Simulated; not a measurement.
**Single-point calculation of Nb2N**

Nb2N (slab, 6 atoms in the cell), computed with DFT PBE+D3(BJ), scalar-relativistic, plane waves, PAW, no spin polarisation.

Figures and captions count atoms from 1; the log counts them from 0 in places.

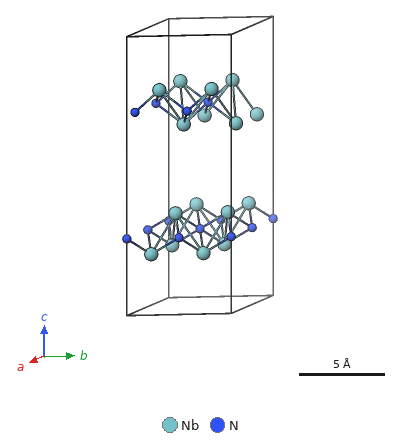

Fig. 1: The structure (ball-and-stick view of the 2 × 2 repeat of the cell, with the vacuum cut short, seen slightly off an axis).

Input
```yaml
crystal:
  lattice:
    - [3.115169428, 0.0, 0.0]
    - [-1.557584714, 2.6978158617, 0.0]
    - [0.0, 0.0, 22.0294290954]
  atoms:
    - { symbol: Nb, position: [0.3333333333, 0.6666666667, 0.3070762532] }
    - { symbol: Nb, position: [0.6666666667, 0.3333333333, 0.2042722024] }
    - { symbol: "N", position: [0.0, 0.0, 0.2556742278] }
    - { symbol: Nb, position: [1.5555555556, -0.5555555556, 0.6504675647] }
    - { symbol: Nb, position: [1.2222222222, -0.2222222222, 0.5476635139] }
    - { symbol: "N", position: [1.8888888889, 0.1111111111, 0.5990655393] }
basis:
  ecutwfc: 420
kpoints:
  mp_grid: { grid: [12, 12, 1] }
hamiltonian:
  xc: pbe
  dispersion: d3bj
scf:
  occupations: { method: gaussian, width: 0.1 }
output:
  forces: true
  eigenvalues: true
efield:
  axis: 3
  dipole_correction: true
  ramp_width: 0.04
```

Run on 1 thread of Intel Xeon @ 2.50GHz (Skylake/Cascade Lake), 32 GiB of memory available, shared host.

Launched with:
```bash
dft run input.yaml --threads 1 --pin off --max-ram 3072MiB --backend cpu --events-out ev --progress --plain --runs-dir out
```

The program's output
```
Engine: dft, x86_64-unknown-linux-gnu
Pseudopotentials: kind: paw
Pseudopotential: Nb, paw, valence charge 13, recommended cutoff 420 eV (normal), Nb.paw
Pseudopotential: N, paw, valence charge 5, recommended cutoff 420 eV (normal), N.paw
Functional definition: PBE
  parameter kappa = 0.804
  parameter beta = 0.06672455060314922
  exchange = pbe_x(kappa = kappa, mu = beta*pi^2/3)
  correlation = pbe_c(beta = beta)
Crystal: 6 atoms, lattice volume = 185.139 Å³
Basis set: ecut = 420 eV, 3577 PW (Γ), exchange–correlation on 48×48×300 points (8 copies of the dense FFT grid, shifted against one another)
Bands: 38, of which v1, the nominal top of the filled ones, is band 31 counted from 1 (30 counted from 0)
Symmetry: 2 space group operations
Space group: Cm (ITA 8), of the structure as read, at distance tolerance 5.7e-5 Å
k-points: 43 of 144 (time reversal used)
Non-local potential: Nb, projectors of the file, l = 0: 3, l = 1: 2, l = 2: 2, l = 3: 1
Non-local potential: N, projectors of the file, l = 0: 2, l = 1: 2, l = 2: 1
PAW form: soft (Blöchl's): semilocal exchange-correlation on the pseudo side does not see the compensation charge
PAW one-centre angular grid: Nb, 590 points (default); XC on 64 Gauss nodes
PAW one-centre angular grid: N, 110 points (default); XC on 64 Gauss nodes
Initial density: superposition of atomic densities (neutral atoms: chi_scale 0, normalization atom), corrected by the library's trained network
Initial wavefunctions: pseudopotential atomic-orbital guess
Functional: x = pbe(κ = 0.804, μ = 0.2195149727645171), c = pbe(β = 0.06672455060314922)
SCF iter   1: F=—  HF=-18978.671979 eV  |F-HF|=—  |Δ(HF+E_count)|=         —  Δρ=7.69e-3  dr2=9.92e-2  ethr=1.77e-3  p=-0.000 e·Å  D=-1.06e-5 V/Å  ΔV_dip=0.00 eV  dr2_dipole=5.09e-6  V_vac-E_F(+/−)=4.67/4.67 eV  ⟨swp⟩=7.4  Hψ=8073  notcnv=0
efield: sawtooth ramp at fractional position 0.9074 (placed from the atoms, in the widest stretch of the axis that holds none; the zero of the levels goes with the place), width 0.0400; the density the first Hamiltonian is built on has a dipole p = -0.000 e·Å; the dipole correction subtracts the counter field D = -1.06e-5 V/Å, which shifts the + side's vacuum level by +0.00 eV against the − side's; the planar-averaged density in the ramp window peaks in size at 1.8e-4 e/Å³
preconditioner: auto → LDOS  [insulator: Δε(μ)=0.107 eV  Ē_g=6.744 eV  σ=0.100 eV  W_gap=0.54  n_scr=14 (ndim 8)  ℏωp=14.9 eV  f_vac=0.423  D(μ)=3.94/eV (n_scr^D=12)  ε∞_Penn≈5.9  β→1.0]
SCF iter   2: F=—  HF=-18978.670786 eV  |F-HF|=—  |Δ(HF+E_count)|=   1.19e-3  Δρ=3.08e-3  dr2=1.96e-2  ethr=1.60e-4  p=-0.000 e·Å  D=-4.11e-5 V/Å  ΔV_dip=0.00 eV  dr2_dipole=4.38e-6  V_vac-E_F(+/−)=4.64/4.64 eV  ⟨swp⟩=2.2  Hψ=3043  notcnv=0  defer=56
SCF iter   3: F=—  HF=-18978.670053 eV  |F-HF|=—  |Δ(HF+E_count)|=   7.33e-4  Δρ=1.53e-3  dr2=4.68e-3  ethr=3.16e-5  p=0.000 e·Å  D=8.70e-6 V/Å  ΔV_dip=-0.00 eV  dr2_dipole=5.11e-6  V_vac-E_F(+/−)=4.61/4.61 eV  ⟨swp⟩=2.1  Hψ=2247  notcnv=0  defer=56
SCF iter   4: F=—  HF=-18978.669587 eV  |F-HF|=—  |Δ(HF+E_count)|=   4.66e-4  Δρ=4.75e-4  dr2=5.75e-4  ethr=7.55e-6  p=0.000 e·Å  D=6.35e-6 V/Å  ΔV_dip=-0.00 eV  dr2_dipole=7.17e-8  V_vac-E_F(+/−)=4.62/4.62 eV  ⟨swp⟩=2.0  Hψ=2100  notcnv=0  defer=56
SCF iter   5: F=—  HF=-18978.669551 eV  |F-HF|=—  |Δ(HF+E_count)|=   3.68e-5  Δρ=1.71e-4  dr2=6.10e-5  ethr=9.28e-7  p=0.000 e·Å  D=7.61e-6 V/Å  ΔV_dip=-0.00 eV  dr2_dipole=4.39e-10  V_vac-E_F(+/−)=4.62/4.62 eV  ⟨swp⟩=2.9  Hψ=3174  notcnv=0  defer=56
SCF iter   6: F=—  HF=-18978.669374 eV  |F-HF|=—  |Δ(HF+E_count)|=   1.77e-4  Δρ=3.07e-5  dr2=3.76e-6  ethr=9.84e-8  p=-0.000 e·Å  D=-9.84e-7 V/Å  ΔV_dip=0.00 eV  dr2_dipole=4.66e-9  V_vac-E_F(+/−)=4.62/4.62 eV  ⟨swp⟩=2.4  Hψ=2626  notcnv=0  defer=55
SCF iter   7: F=—  HF=-18978.669374 eV  |F-HF|=—  |Δ(HF+E_count)|=   2.11e-7  Δρ=1.15e-5  dr2=6.15e-7  ethr=6.07e-9  p=-0.000 e·Å  D=-9.18e-7 V/Å  ΔV_dip=0.00 eV  dr2_dipole=8.31e-10  V_vac-E_F(+/−)=4.62/4.62 eV  ⟨swp⟩=2.8  Hψ=2978  notcnv=0  defer=54
SCF iter   8: F=-18978.669374 eV  HF=-18978.669374 eV  |F-HF|=1.22e-9  |Δ(HF+E_count)|=   2.40e-8  Δρ=2.38e-6  dr2=3.22e-8  ethr=1.61e-10  p=-0.000 e·Å  D=-2.83e-6 V/Å  ΔV_dip=0.00 eV  dr2_dipole=2.61e-10  V_vac-E_F(+/−)=4.62/4.62 eV  ⟨swp⟩=9.9  Hψ=8783  notcnv=0
WARN: efield: at this solve's end the planar-averaged density reaches 3.16e-5 e/Å³ inside the ramp window [0.8620, 0.9928] (bound 1e-5 e/Å³); the window's nearer edge stands 4.66 Å from this solve's nearest atom along the axis. Its work functions, free energy, forces, stress, dipole, levels and responses can be off, and this figure does not tell by how much. A short vacuum, a low `basis.ecutwfc` or `basis.ecutrho_ratio` and negative occupations (`scf.occupations.method`) can put density there. See the manual's quickstart, § The vacuum guard
SCF 1 converged in 8 iterations: F = -18978.669374 eV  dr2 = 3.22e-8
  greatest PAW one-centre occupation: 0.998 electrons in one spin orbital (limit 2), on the Nb atom at site 1 (counted from 0), in its partial waves of l = 0
SCF converged after 8 iterations
Free energy (F): -18978.669374 eV
Harris-Foulkes:  -18978.669374 eV  (|F-HF|=1.22e-9)
Internal energy: -18978.646627 eV  (E = F + TS)
E sigma→0 (E₀):  -18978.658001 eV
Entropy (-TS):   -0.022746 eV (-3.791 meV/atom)
Fermi energy:    5.741202 eV
Dipole field:    D = 0.000020 V/Å  (p = 0.000020 e·Å, saw-weighted, corrected)
Work function:   Φ+ = 4.6236 eV   Φ− = 4.6241 eV
Levels:          The Fermi level and band energies are counted from a zero that moves with the ramp; work functions are not
Vacuum region:   at the solve's end the planar-averaged density reaches 3.16e-5 e/Å³ inside the ramp window [0.8620, 0.9928] (bound 1e-5 e/Å³)
--- Per-component energies (eV) ---
  E_band       = -1009.256379
  E_kinetic    = 1840.109550
  E_local      = -29832.940137  (includes V_loc(G=0)·N_el)
  E_nonlocal   = 568.503237
  E_hartree    = 13941.790726
  E_xc         = -820.240982
  E_vxc        = -1001.945918  (∫ρ·V_xc dr)
  E_paw        = -12547.074392  (= ΣΔE_a)
  E_vpaw       = -466.563466  (= ΣTr[D̂ρ^β])
  E_aug_tail   = 0.000224  (compensation charges beyond the density's cutoff)
  E_efield     = 0.000000  (sawtooth field / dipole correction)
  E_vefield    = 0.000000  (∫n·V_field dr)
  E_ewald      = 7873.276818
  E_disp       = -2.071671  (pairwise vdW)
  E_smearing   = -0.022746  (= −TS)
  E_closure    = 0.000000  (closes the sum)
  Σ components = -18978.669374   (vs F -18978.669374, Δ=0.00e0)
--- Forces (eV/Å), atoms counted from 1 ---
  atom   1  Nb     0.00558166    -0.00322257     0.23567785
  atom   2  Nb    -0.00073553     0.00042466    -0.06177897
  atom   3  N      0.00169462    -0.00097839     0.02613634
  atom   4  Nb     0.00059218    -0.00034190     0.06163060
  atom   5  Nb    -0.00410413     0.00236952    -0.23561474
  atom   6  N     -0.00302778     0.00174809    -0.02605086
  max |Σ_I F_I| component: 1.03e-6 eV/Å
--- Band table (eV; the first three rows and the last of 43) ---
  k-point 0: bands = ["-49.8380", "-49.8380", "-49.6784", "-49.6784", "-26.5024", "-26.5023", "-25.5930", "-25.5929", "-25.5559", "-25.5558", "-25.5557", "-25.5557", "-25.4395", "-25.4394", "-25.4394", "-25.4394", "-10.7061", "-10.7058", "-1.9913", "-1.9887", "-0.7202", "-0.7202", "-0.7201", "-0.7201", "3.8698", "4.1960", "4.7313", "4.8380", "4.8382", "4.8384", "4.8385", "5.0736", "5.0748", "5.6910", "6.7373", "6.7376", "6.7382", "6.7385"]
  k-point 1: bands = ["-49.8300", "-49.8300", "-49.6752", "-49.6752", "-26.4900", "-26.4898", "-25.6582", "-25.6581", "-25.5760", "-25.5759", "-25.5489", "-25.5489", "-25.4780", "-25.4780", "-25.4412", "-25.4412", "-10.6741", "-10.6739", "-1.8392", "-1.8367", "-0.8383", "-0.8366", "-0.6862", "-0.6860", "4.0298", "4.3224", "4.3723", "4.4666", "4.8488", "4.9648", "4.9652", "5.1348", "5.1355", "5.5574", "6.3109", "6.4987", "6.6791", "6.6800"]
  k-point 2: bands = ["-49.8077", "-49.8076", "-49.6668", "-49.6668", "-26.4584", "-26.4583", "-25.8086", "-25.8085", "-25.6261", "-25.6261", "-25.5904", "-25.5903", "-25.5443", "-25.5441", "-25.4510", "-25.4509", "-10.5996", "-10.5995", "-1.4803", "-1.4779", "-1.0397", "-1.0365", "-0.6070", "-0.6069", "3.6941", "3.7227", "4.2965", "4.5655", "4.7239", "4.8823", "5.3102", "5.3107", "5.3190", "5.7082", "6.3556", "6.7456", "6.7609", "6.7619"]
  k-point 42: bands = ["-49.6999", "-49.6999", "-49.6473", "-49.6473", "-26.4863", "-26.4862", "-26.3252", "-26.3250", "-25.8124", "-25.8123", "-25.8012", "-25.8012", "-25.6493", "-25.6492", "-25.5173", "-25.5173", "-10.4800", "-10.4800", "-1.6617", "-1.6602", "-0.4878", "-0.4876", "-0.2392", "-0.2389", "2.1625", "2.1653", "5.3797", "5.4530", "5.6114", "5.6926", "6.9144", "6.9722", "7.3732", "7.5071", "7.5159", "7.5888", "7.7434", "7.7462"]
```

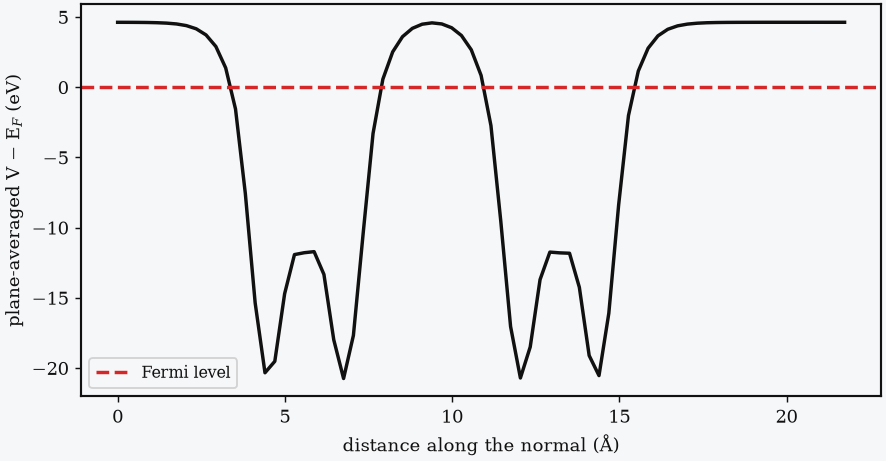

Fig. 2: Plane average of the electrostatic potential energy of an electron across the cell, from the Fermi level. The vacuum level lies 4.62 eV above the Fermi level.

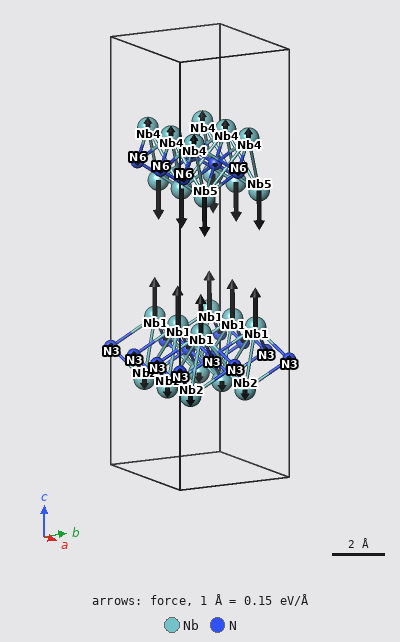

Fig. 3: Forces on the atoms as black arrows (ball-and-stick view of the 3 × 2 repeat of the cell, with the vacuum cut short, seen slightly off an axis; atoms are numbered from 1 in the order of the input). The largest act on Nb1, Nb5 (0.24 eV/Å). The geometry is not a stationary point of this energy.

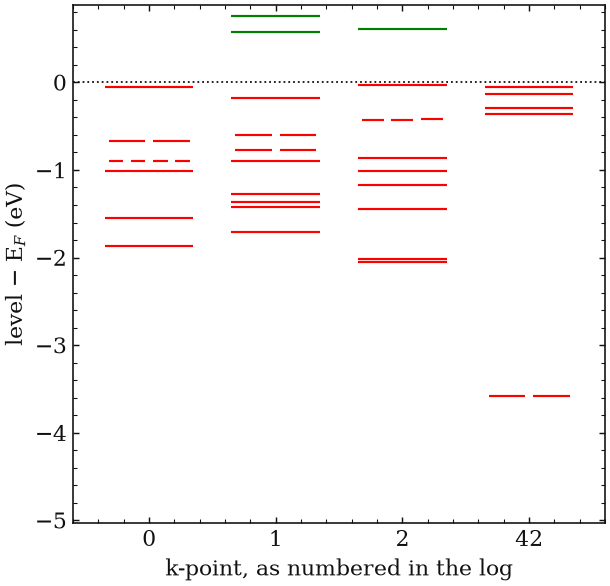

Fig. 4: Kohn–Sham levels near the Fermi level (dotted) at the few k-points that the log prints; levels within 0.02 eV of each other stand side by side. The system is metallic on the full mesh.

Results in brief

| quantity | value |
| --- | --- |
| outcome | converged |
| electrons treated | 62 |
| free energy | −18978.6694 eV |
| work function, top face | 4.62 eV |
| work function, bottom face | 4.62 eV |
| Fermi energy | 5.741 eV |
| gap on the k-point mesh | none (metallic) |
| work function (upper face) | 4.62 eV |
| largest force (length of the vector) | 0.236 eV/Å |
| wall time | 23 s |
| peak memory | 0.57 GiB |

Warnings of the run: the density in the vacuum is higher than it should be, so vacuum levels may be off.
